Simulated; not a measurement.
# A single-molecule junction: 2,6-anthracene with thiolate ends, between Au (111) faces with pyramids

Where do the molecule's levels lie against the Fermi level, and what passes?

Main program and level: unnamed code; DFT PBE, plane waves, PAW; relaxation of a junction, electrodes held but for their tips, in the first sound run; inputs show where later runs differ.

### 1. The structure

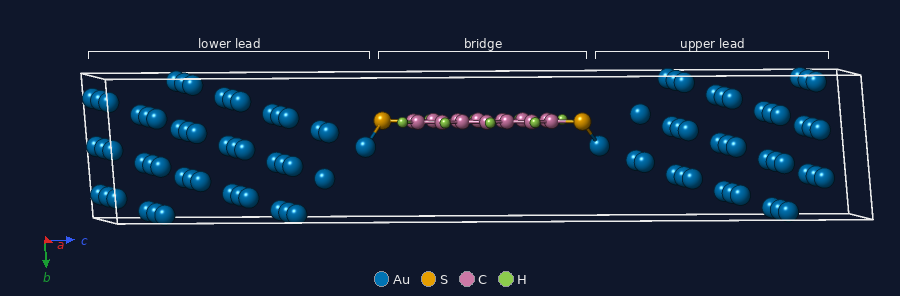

The cell as given, from the side, with the c axis across the page (gold blue, sulfur orange, carbon pink, hydrogen green).

The cell holds 113 atoms: 89 Au, 2 S, 14 C and 8 H. Cell: a = 8.825 Å, b = 8.825 Å, c = 41.251 Å, α = 90.0°, β = 90.0°, γ = 60.0°. Electrodes: Au (111) 3x3 face with a four-atom pyramid; the apex atoms were set 12.766 Å apart; the free molecule is Sc1ccc2cc3cc(S)ccc3cc2c1. Regions: lower lead, 49 atoms (49 Au); bridge, 24 atoms (2 S, 14 C and 8 H); upper lead, 40 atoms (40 Au). The structure is stacked along c, and the current runs across the ab planes.

### 2. Relaxation of the scattering region

The bridge and the electrodes' tips relax, while 81 atoms stay at the lead's spacing, so that the ends still repeat as a lead.

input.yaml

```yaml
crystal:
  lattice:
    - [8.8246926292, 0.0, 0.0]
    - [4.4123463146, 7.6424079975, 0.0]
    - [0.0, 0.0, 41.2514757012]
  atoms:
    - { symbol: Au, position: [0.5, 0.5, 0.0] }
    - { symbol: Au, position: [0.5, 0.833333333, 0.0] }
    - { symbol: Au, position: [0.5, 0.166666667, 0.0] }
    - { symbol: Au, position: [0.833333333, 0.5, 0.0] }
    - { symbol: Au, position: [0.833333333, 0.833333333, 0.0] }
    - { symbol: Au, position: [0.833333333, 0.166666667, 0.0] }
    - { symbol: Au, position: [0.166666667, 0.5, 0.0] }
    - { symbol: Au, position: [0.166666667, 0.833333333, 0.0] }
    - { symbol: Au, position: [0.166666667, 0.166666667, 0.0] }
    - { symbol: Au, position: [0.611111111, 0.611111111, 0.058222817] }
    - { symbol: Au, position: [0.611111111, 0.944444444, 0.058222817] }
    - { symbol: Au, position: [0.611111111, 0.277777778, 0.058222817] }
    - { symbol: Au, position: [0.944444444, 0.611111111, 0.058222817] }
    - { symbol: Au, position: [0.944444444, 0.944444444, 0.058222817] }
    - { symbol: Au, position: [0.944444444, 0.277777778, 0.058222817] }
    - { symbol: Au, position: [0.277777778, 0.611111111, 0.058222817] }
    - { symbol: Au, position: [0.277777778, 0.944444444, 0.058222817] }
    - { symbol: Au, position: [0.277777778, 0.277777778, 0.058222817] }
    - { symbol: Au, position: [0.722222222, 0.722222222, 0.116445634] }
    - { symbol: Au, position: [0.722222222, 0.055555556, 0.116445634] }
    - { symbol: Au, position: [0.722222222, 0.388888889, 0.116445634] }
    - { symbol: Au, position: [0.055555556, 0.722222222, 0.116445634] }
    - { symbol: Au, position: [0.055555556, 0.055555556, 0.116445634] }
    - { symbol: Au, position: [0.055555556, 0.388888889, 0.116445634] }
    - { symbol: Au, position: [0.388888889, 0.722222222, 0.116445634] }
    - { symbol: Au, position: [0.388888889, 0.055555556, 0.116445634] }
    - { symbol: Au, position: [0.388888889, 0.388888889, 0.116445634] }
    - { symbol: Au, position: [0.833333333, 0.833333333, 0.174668451] }
    - { symbol: Au, position: [0.833333333, 0.166666667, 0.174668451] }
    - { symbol: Au, position: [0.833333333, 0.5, 0.174668451] }
[... 77 atom lines left out ...]
    - { symbol: Au, position: [0.055555556, 0.722222222, 0.941777183] }
    - { symbol: Au, position: [0.055555556, 0.055555556, 0.941777183] }
    - { symbol: Au, position: [0.055555556, 0.388888889, 0.941777183] }
    - { symbol: Au, position: [0.388888889, 0.722222222, 0.941777183] }
    - { symbol: Au, position: [0.388888889, 0.055555556, 0.941777183] }
    - { symbol: Au, position: [0.388888889, 0.388888889, 0.941777183] }
kpoints:
  mp_grid: { grid: [2, 2, 1] }
scf:
  occupations: { method: fermi_dirac, width: 0.1 }
hamiltonian:
  xc: pbe
relax:
  constraints:
    - { sites: [0, 1, 2, 3, 4, 5, 6, 7, 8, 9, 10, 11, 12, 13, 14, 15, 16, 17, 18, 19, 20, 21, 22, 23, 24, 25, 26, 27, 28, 29, 30, 31, 32, 33, 34, 35, 36, 37, 38, 39, 40, 41, 42, 43, 44, 77, 78, 79, 80, 81, 82, 83, 84, 85, 86, 87, 88, 89, 90, 91, 92, 93, 94, 95, 96, 97, 98, 99, 100, 101, 102, 103, 104, 105, 106, 107, 108, 109, 110, 111, 112] }
  f_tol: 0.05
  max_steps: 35
```

Run with:

```
$ dft run input.yaml --threads 16 --pin off --max-ram 61440MiB --backend cuda --events-out ev --progress --plain --runs-dir out
```

Numbers of over 12 decimals in the logs are rounded to 6 here.

The program printed:

```text
Engine: dft, aarch64-unknown-linux-gnu
Pseudopotentials: kind: paw
Pseudopotential: Au, paw, valence charge 19, recommended cutoff 420 eV (normal), Au.paw
Pseudopotential: S, paw, valence charge 6, recommended cutoff 420 eV (normal), S.paw
Pseudopotential: C, paw, valence charge 4, recommended cutoff 420 eV (normal), C.paw
Pseudopotential: H, paw, valence charge 1, recommended cutoff 420 eV (normal), H.paw
Functional definition: PBE
  parameter kappa = 0.804
  parameter beta = 0.066725
  exchange = pbe_x(kappa = kappa, mu = beta*pi^2/3)
  correlation = pbe_c(beta = beta)
[...]
Crystal: 113 atoms, lattice volume = 2782.078 Å³
Basis set: ecut = 420 eV, 54335 PW (Γ), exchange–correlation on 120×120×576 points (8 copies of the dense FFT grid, shifted against one another)
Bands: 1061, of which v1, the nominal top of the filled ones, is band 884 counted from 1 (883 counted from 0)
Symmetry: 1 space group operations
Space group: P1 (ITA 1), of the structure as read, at distance tolerance 1.4e-4 Å
k-points: 4
Non-local potential: Au, projectors of the file, l = 0: 3, l = 1: 2, l = 2: 2, l = 3: 1
Non-local potential: S, projectors of the file, l = 0: 2, l = 1: 2, l = 2: 2
Non-local potential: C, projectors of the file, l = 0: 2, l = 1: 2, l = 2: 1
Non-local potential: H, projectors of the file, l = 0: 2, l = 1: 1
PAW form: soft (Blöchl's): semilocal exchange-correlation on the pseudo side does not see the compensation charge
PAW one-centre angular grid: Au, 590 points (default); XC on 64 Gauss nodes
PAW one-centre angular grid: S, 110 points (default); XC on 64 Gauss nodes
PAW one-centre angular grid: C, 110 points (default); XC on 64 Gauss nodes
PAW one-centre angular grid: H, 110 points (default); XC on 64 Gauss nodes
Initial density: superposition of atomic densities (neutral atoms: chi_scale 0, normalization atom), corrected by the library's trained network
Initial wavefunctions: pseudopotential atomic-orbital guess
[...]
Functional: x = pbe(κ = 0.804, μ = 0.219515), c = pbe(β = 0.066725)
SCF iter   1: F=—  HF=-1175721.469667 eV  |F-HF|=—  |Δ(HF+E_count)|=         —  Δρ=4.34e-3  dr2=3.45e1  ethr=1.77e-3  ⟨swp⟩=6.0  Hψ=15713  notcnv=0  defer=345
preconditioner: auto → LDOS  [metal: Δε(μ)=0.020 eV  Ē_g=9.040 eV  σ=0.100 eV  W_gap=0.05  n_scr=776 (ndim 8)  ℏωp=22.9 eV  f_vac=0.333  D(μ)=47.63/eV (n_scr^D=280)  β→1.0]
SCF iter   2: F=—  HF=-1175721.477827 eV  |F-HF|=—  |Δ(HF+E_count)|=   8.16e-3  Δρ=5.74e-3  dr2=1.90e1  ethr=1.77e-3  ⟨swp⟩=1.0  Hψ=4884  notcnv=0  defer=478
[...]
SCF iter   7: F=-1175720.908943 eV  HF=-1175720.908971 eV  |F-HF|=2.82e-5  |Δ(HF+E_count)|=   3.46e-5  Δρ=2.11e-5  dr2=3.55e-5  ethr=3.54e-9  ⟨swp⟩=2.2  Hψ=14042  notcnv=0
SCF 1 converged in 7 iterations: F = -1175720.908943 eV  dr2 = 3.55e-5
  greatest PAW one-centre occupation: 1.000 electrons in one spin orbital (limit 2), on the Au atom at site 40 (counted from 0), in its partial waves of l = 0
relax step   1: F+E_penalty+E_count = -1175720.90894261 eV  Δ(F+E_penalty+E_count) = +0.000e0 eV  max|allowed force component| = 1.708e0 eV/Å  Δτ_max = 0.0000 Å  (7 SCF iters, dr2 threshold 6.25e-5 eV, accepted)
[...]
preconditioner: auto → LDOS  [metal: Δε(μ)=0.019 eV  Ē_g=9.197 eV  σ=0.100 eV  W_gap=0.05  n_scr=776 (ndim 8)  ℏωp=22.9 eV  f_vac=0.335  D(μ)=44.66/eV (n_scr^D=244)  β→1.0]
[...]
SCF 2 converged in 6 iterations: F = -1175721.817939 eV  dr2 = 1.92e-5
relax step   2: F+E_penalty+E_count = -1175721.81793913 eV  Δ(F+E_penalty+E_count) = -9.090e-1 eV  max|allowed force component| = 8.866e-1 eV/Å  Δτ_max = 0.1962 Å  (6 SCF iters, dr2 threshold 1.00e-4 eV, accepted)
[...]
SCF 3 converged in 6 iterations: F = -1175722.140316 eV  dr2 = 1.40e-5
  greatest PAW one-centre occupation: 1.000 electrons in one spin orbital (limit 2), on the Au atom at site 82 (counted from 0), in its partial waves of l = 0
relax step   3: F+E_penalty+E_count = -1175722.14031611 eV  Δ(F+E_penalty+E_count) = -3.224e-1 eV  max|allowed force component| = 3.197e-1 eV/Å  Δτ_max = 0.1946 Å  (6 SCF iters, dr2 threshold 4.91e-5 eV, accepted)
[... from here on, the SCF cycles and remarks between the steps are left out ...]
relax step   4: F+E_penalty+E_count = -1175722.19251925 eV  Δ(F+E_penalty+E_count) = -5.220e-2 eV  max|allowed force component| = 1.982e-1 eV/Å  Δτ_max = 0.1150 Å  (6 SCF iters, dr2 threshold 1.33e-5 eV, accepted)
relax step   6: F+E_penalty+E_count = -1175722.21823605 eV  Δ(F+E_penalty+E_count) = -7.325e-3 eV  max|allowed force component| = 5.486e-2 eV/Å  Δτ_max = 0.1451 Å  (8 SCF iters, accepted)
relax step   8: F+E_penalty+E_count = -1175722.22671511 eV  Δ(F+E_penalty+E_count) = -2.887e-3 eV  max|allowed force component| = 9.204e-2 eV/Å  Δτ_max = 0.1295 Å  (7 SCF iters, dr2 threshold 5.21e-6 eV, accepted)
relax step  10: F+E_penalty+E_count = -1175722.23165906 eV  Δ(F+E_penalty+E_count) = -2.184e-3 eV  max|allowed force component| = 3.860e-2 eV/Å  Δτ_max = 0.0791 Å  (7 SCF iters, dr2 threshold 3.01e-6 eV, accepted)
relax step  12: F+E_penalty+E_count = -1175722.23337228 eV  Δ(F+E_penalty+E_count) = -1.713e-3 eV  max|allowed force component| = 9.325e-2 eV/Å  Δτ_max = 0.1947 Å  (10 SCF iters, accepted)
relax step  14: F+E_penalty+E_count = -1175722.23731701 eV  Δ(F+E_penalty+E_count) = -3.082e-3 eV  max|allowed force component| = 1.197e-1 eV/Å  Δτ_max = 0.0303 Å  (5 SCF iters, dr2 threshold 3.78e-5 eV, accepted)
relax step  16: F+E_penalty+E_count = -1175722.23962702 eV  Δ(F+E_penalty+E_count) = -1.207e-6 eV  max|allowed force component| = 8.747e-3 eV/Å  Δτ_max = 0.0000 Å  (4 SCF iters, accepted)
relax step  18: F+E_penalty+E_count = -1175722.24586653 eV  Δ(F+E_penalty+E_count) = -3.155e-3 eV  max|allowed force component| = 5.967e-2 eV/Å  Δτ_max = 0.1972 Å  (10 SCF iters, accepted)
relax step  20: F+E_penalty+E_count = -1175722.24977895 eV  Δ(F+E_penalty+E_count) = -1.917e-3 eV  max|allowed force component| = 8.163e-2 eV/Å  Δτ_max = 0.0551 Å  (5 SCF iters, dr2 threshold 1.42e-5 eV, accepted)
[...]
relax step  22: F+E_penalty+E_count = -1175722.25207516 eV  Δ(F+E_penalty+E_count) = -1.374e-6 eV  max|allowed force component| = 4.884e-2 eV/Å  Δτ_max = 0.0000 Å  (4 SCF iters, accepted)
[...]
- { symbol: C, position: [0.605958, 0.444709, 0.472762] }
    - { symbol: C, position: [0.695046, 0.414800, 0.502026] }
    - { symbol: C, position: [0.626385, 0.390859, 0.531114] }
    - { symbol: C, position: [0.711325, 0.370952, 0.561071] }
    - { symbol: C, position: [0.639399, 0.353420, 0.589794] }
    - { symbol: C, position: [0.479310, 0.349281, 0.588899] }
    - { symbol: C, position: [0.393618, 0.369125, 0.560216] }
    - { symbol: C, position: [0.461425, 0.393096, 0.530446] }
    - { symbol: C, position: [0.373133, 0.421333, 0.501105] }
    - { symbol: C, position: [0.439762, 0.449489, 0.472137] }
    - { symbol: C, position: [0.348232, 0.483298, 0.442556] }
    - { symbol: S, position: [0.750776, 0.334622, 0.625889] }
    - { symbol: H, position: [0.629066, 0.532873, 0.392587] }
    - { symbol: H, position: [0.796887, 0.470137, 0.443466] }
    - { symbol: H, position: [0.819997, 0.412380, 0.502596] }
    - { symbol: H, position: [0.833282, 0.374200, 0.561748] }
    - { symbol: H, position: [0.426840, 0.330298, 0.611511] }
    - { symbol: H, position: [0.270749, 0.367556, 0.559817] }
    - { symbol: H, position: [0.247971, 0.424193, 0.500561] }
    - { symbol: H, position: [0.223296, 0.485949, 0.442030] }
    - { symbol: Au, position: [0.533430, 0.478090, 0.663918] }
    - { symbol: Au, position: [0.606455, 0.627428, 0.714185] }
    - { symbol: Au, position: [0.288124, 0.609247, 0.711790] }
    - { symbol: Au, position: [0.610364, 0.263131, 0.714692] }
    - { symbol: Au, position: [0.388888889, 0.388889, 0.767109] }
    - { symbol: Au, position: [0.388889, 0.722222, 0.767109] }
    - { symbol: Au, position: [0.388889, 0.055555556, 0.767109] }
    - { symbol: Au, position: [0.722222, 0.388889, 0.767109] }
    - { symbol: Au, position: [0.722222, 0.722222, 0.767109] }
    - { symbol: Au, position: [0.722222222, 0.055555556, 0.767109] }
    - { symbol: Au, position: [0.055556, 0.388889, 0.767109] }
    - { symbol: Au, position: [0.055556, 0.722222, 0.767109] }
    - { symbol: Au, position: [0.055556, 0.055555556, 0.767109] }
    - { symbol: Au, position: [0.500000, 0.5, 0.825331549] }
    - { symbol: Au, position: [0.5, 0.833333, 0.825331549] }
    - { symbol: Au, position: [0.5, 0.166667, 0.825331549] }
    - { symbol: Au, position: [0.833333, 0.5, 0.825331549] }
    - { symbol: Au, position: [0.833333, 0.833333, 0.825331549] }
    - { symbol: Au, position: [0.833333333, 0.166667, 0.825331549] }
    - { symbol: Au, position: [0.166667, 0.5, 0.825331549] }
    - { symbol: Au, position: [0.166666667, 0.833333, 0.825331549] }
    - { symbol: Au, position: [0.166667, 0.166667, 0.825331549] }
    - { symbol: Au, position: [0.611111111, 0.611111, 0.883554] }
    - { symbol: Au, position: [0.611111, 0.944444, 0.883554] }
    - { symbol: Au, position: [0.611111, 0.277778, 0.883554] }
    - { symbol: Au, position: [0.944444, 0.611111, 0.883554] }
    - { symbol: Au, position: [0.944444, 0.944444, 0.883554] }
    - { symbol: Au, position: [0.944444, 0.277778, 0.883554] }
    - { symbol: Au, position: [0.277777778, 0.611111, 0.883554] }
    - { symbol: Au, position: [0.277778, 0.944444, 0.883554] }
    - { symbol: Au, position: [0.277778, 0.277778, 0.883554] }
    - { symbol: Au, position: [0.722222, 0.722222, 0.941777] }
    - { symbol: Au, position: [0.722222222, 0.055555556, 0.941777] }
    - { symbol: Au, position: [0.722222, 0.388889, 0.941777] }
    - { symbol: Au, position: [0.055556, 0.722222, 0.941777] }
    - { symbol: Au, position: [0.055556, 0.055555556, 0.941777] }
    - { symbol: Au, position: [0.055556, 0.388889, 0.941777] }
    - { symbol: Au, position: [0.388889, 0.722222, 0.941777] }
    - { symbol: Au, position: [0.388889, 0.055555556, 0.941777] }
    - { symbol: Au, position: [0.388888889, 0.388889, 0.941777] }
```

The job ended after 52 s (1 × NVIDIA GB200 with 16 threads of Arm Neoverse V2, shared host; peak memory 2.2 GiB; 2.7 min of CPU time).

This run has no spin polarisation although its electron count is odd.

Step by step:

| step | energy less that of the first step (eV) | largest force component (eV/Å) |
| --- | --- | --- |
| 1 | 0.0000 | 1.7076 |
| 2 | -0.9090 | 0.8866 |
| 3 | -1.2314 | 0.3197 |
| 4 | -1.2836 | 0.1982 |
| 5 | -1.3020 | 0.0554 |
| 6 | -1.3093 | 0.0549 |
| 7 | -1.3149 | 0.0729 |
| 8 | -1.3178 | 0.0920 |
| 9 | -1.3205 | 0.0710 |
| 10 | -1.3227 | 0.0386 |
| 11 | -1.3227 | 0.0383 |
| 12 | -1.3244 | 0.0932 |
| 13 | -1.3253 | 0.1945 |
| 14 | -1.3284 | 0.1197 |
| 15 | -1.3307 | 0.0087 |
| 16 | -1.3307 | 0.0087 |
| 17 | -1.3338 | 0.0291 |
| 18 | -1.3369 | 0.0597 |
| 19 | -1.3389 | 0.1190 |
| 20 | -1.3408 | 0.0816 |
| 21 | -1.3431 | 0.0488 |
| 22 | -1.3431 | 0.0488 |

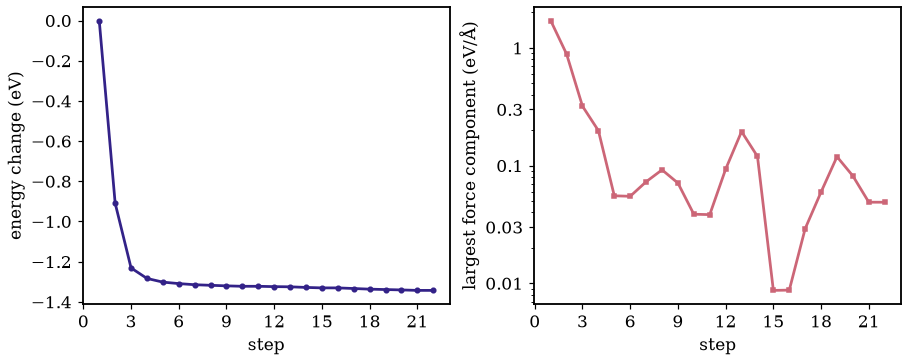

Energy and largest force along the relaxation.

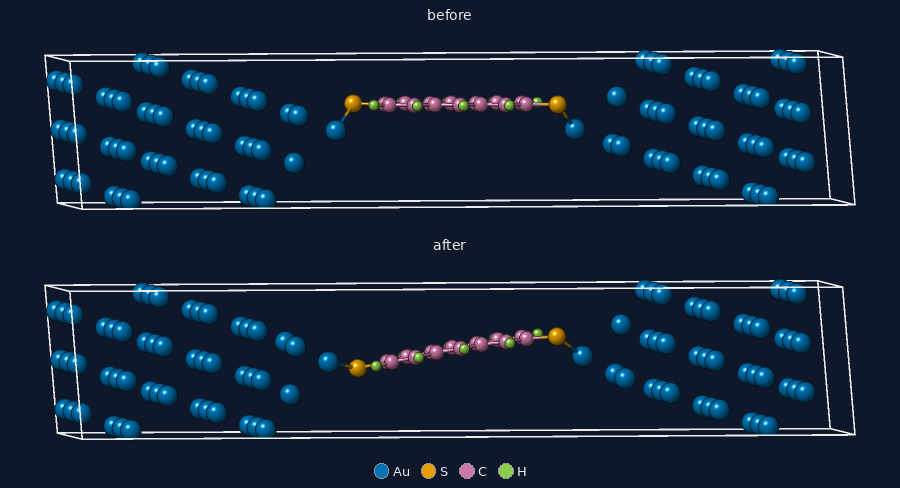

The structure before and after the relaxation, drawn at the same scale.

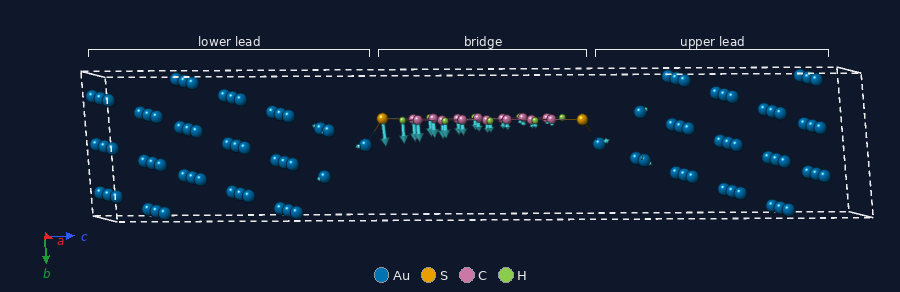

Displacements in the relaxation, scaled; the longest in the cell stands for 1.86 Å.

The atoms that moved most (Å):

| atom | dx | dy | dz | length |
| --- | --- | --- | --- | --- |
| S50 | -0.114 | 1.838 | 0.250 | 1.858 |
| H66 | -0.071 | 1.629 | 0.132 | 1.636 |
| C51 | -0.079 | 1.464 | 0.139 | 1.472 |
| C52 | -0.042 | 1.429 | 0.135 | 1.436 |
| H73 | -0.076 | 1.259 | 0.121 | 1.267 |
| C64 | -0.073 | 1.236 | 0.112 | 1.244 |
| C53 | -0.048 | 1.168 | 0.074 | 1.171 |
| H67 | -0.045 | 1.145 | 0.083 | 1.149 |

Numbers from this step:

| Quantity | Value |
| --- | --- |
| energy at zero smearing | -1175721.5138 eV |

The largest force component on a free atom ends at 0.049 eV/Å, under the limit of 0.05. The apex atoms end 13.53 Å apart, and their nearest bridge atoms lie at 2.30 Å (Au–S) and 2.31 Å (Au–S).

[end of part 1 of 3]

[Logs are printed without paths, hosts, clocks, repeated set-up lines and the standing remarks that a program may print on its own settings, such as how far it seeks lower states.]

[Hosts, paths, dates, database ids (printed as entryN), source tags and the programs' standing remarks are cut or masked in the printed files.]
